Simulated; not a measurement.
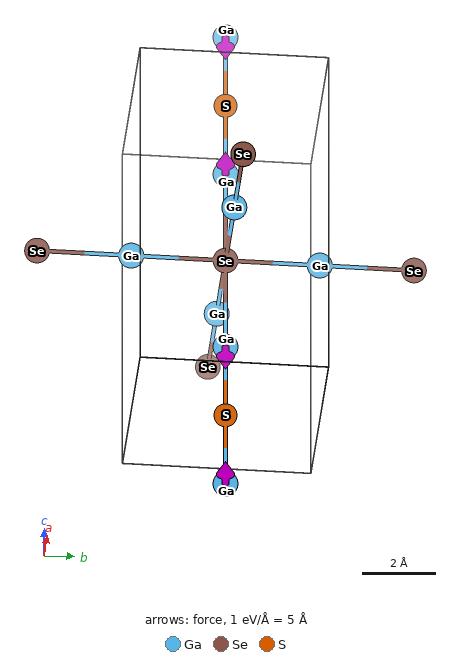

Starting geometry of crystalline Ga4SeS (a generated structure, set up in P4/mmm) with the computed forces as purple arrows. The picture is a ball-and-stick view of the cell of the calculation, seen from a free direction.

The calculation used an electronic-structure code, DFT PBE, scalar-relativistic, plane waves, PAW. (plane-wave cutoff 420 eV; k-point mesh 8 × 8 × 4; occupations gaussian; smearing width 0.1 eV; no spin polarisation; cell and atoms relaxed; force threshold 0.01 eV/Å; at most 80 steps)

> Is this structure relaxed? If not, where do the atoms go?

It isn't relaxed: the largest force vector, on Ga atoms, is 0.15 eV/Å. The atoms end up moving mostly along the starting forces (cosine between the two patterns 1.00). The energy falls by 1.146 eV per cell of the calculation in 16 accepted moves (20 points after the start). Largest force component: 0.15 eV/Å at the start, 0.0086 eV/Å at the end. Pressure: 1.58 GPa at the start and 0.00 GPa at the end. The line search rejected the trial step at point 5 of the run, counted from 0. At 3 points the geometry stayed and the basis and grid were re-selected for the new cell (energy shift of 90.7 meV per cell of the calculation at most each time). The largest moves relative to the cell, 1.09 Å, are those of Ga atoms. Se and S stay in place. The drawn cell changes as follows: a = b 5.192 → 5.426 Å (+4.5 %), c 10.278 → 15.192 Å (+47.8 %); the volume changes by +61.4 %. Among the contacts that change: Ga–Se 2.866 → 5.328 Å, Ga–Se 2.596 → 2.713 Å, Ga–S 2.274 → 2.269 Å. Near contacts open: Ga–Se (2.87 → 5.33 Å). The space group stays P4/mmm (No. 123).

Time and hardware: the PBE cell relaxation behind this (6 atoms in its input) needed 5.5 min of wall time on one thread of AMD EPYC 9R45 (Zen 5), with a peak memory of 1.1 GiB. Launch command: `dft run input.yaml --threads 1 --pin off --max-ram 2560MiB --backend cpu --events-out ev --progress --plain --runs-dir out`. The host was shared with other jobs. The program was a development build.
